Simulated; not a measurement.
# Band structure of 1T-ZnBr₂ bilayer

1T-ZnBr₂ bilayer, with a = 3.745 Å in the plane. The bands below were calculated with the PBE functional (a plane-wave cutoff of 420 eV and 18 × 18 × 1 k-points). Zero is the top of the valence band.

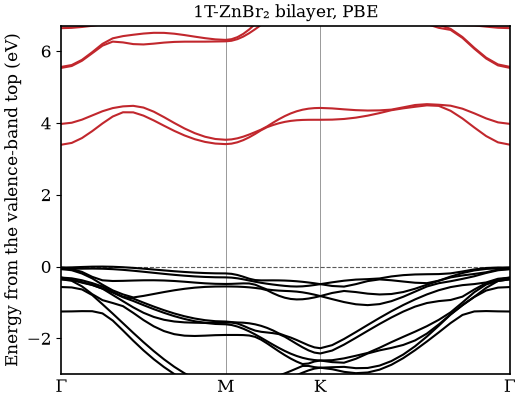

**Where on the path does the valence band peak?** Between Γ and M (about 25 % of the way from Γ).

**Where is the bottom of the conduction band?** At Γ.

**Is the gap on this path direct, and how large is it?** Indirect, 3.39 eV; the smallest vertical gap is 3.42 eV.

Gaps from PBE tend to fall short of measured ones, often by a third or more. The run leaves out spin–orbit coupling, which splits some of these bands by up to a few tenths of an eV.

The run (SCF, bands and DOS, PBE-D3(BJ), ZnBr2, 6 atoms, k-mesh 18×18×1, cutoff 420 eV) took 19 s on 4 threads of AMD EPYC 9R14 (Zen 4), shared host.
